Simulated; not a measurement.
System: atomic darmstadtium (Ds), configuration [Rn] 5f14 6d9 7s1 (high spin). It is put inside a hard spherical wall of varying radius. Theory: scalar-relativistic Kohn-Sham, PBE, spin-polarised, spherical densities, point nucleus (computed with the in-house radial solver). Wanted, and plotted below: the outer orbital energies (spin up), on a scale that is linear within ±10 eV and logarithmic beyond.

The levels rise as the wall closes in: 6d↑ goes from −6.08 eV at 20 bohr to 218.5 eV at 1.5 bohr and passes zero between 4 and 3 bohr. On compression 6d↑ drops below 7s↑ between 4 and 3 bohr; the level of higher l rises less. The fastest to rise is 7s↑ (by 389.3 eV), the slowest 5f↑ (by 156.0 eV): the wall presses hardest on the most extended orbitals.

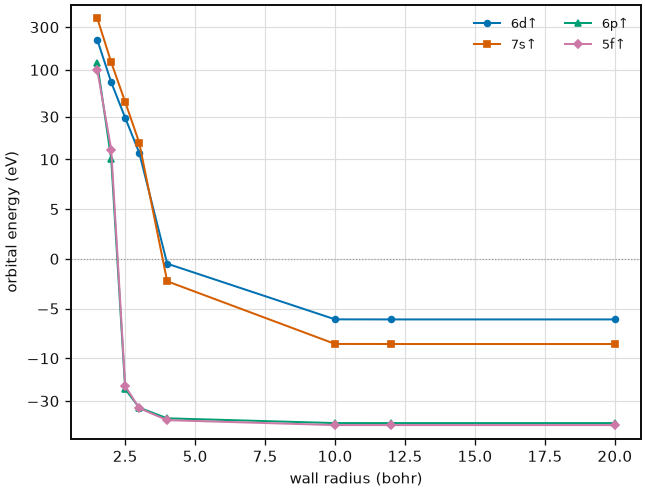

Time and hardware: 8 timed runs behind this took 0.39 to 0.46 s of wall time each (median 0.43 s), on one thread (processor not recorded).
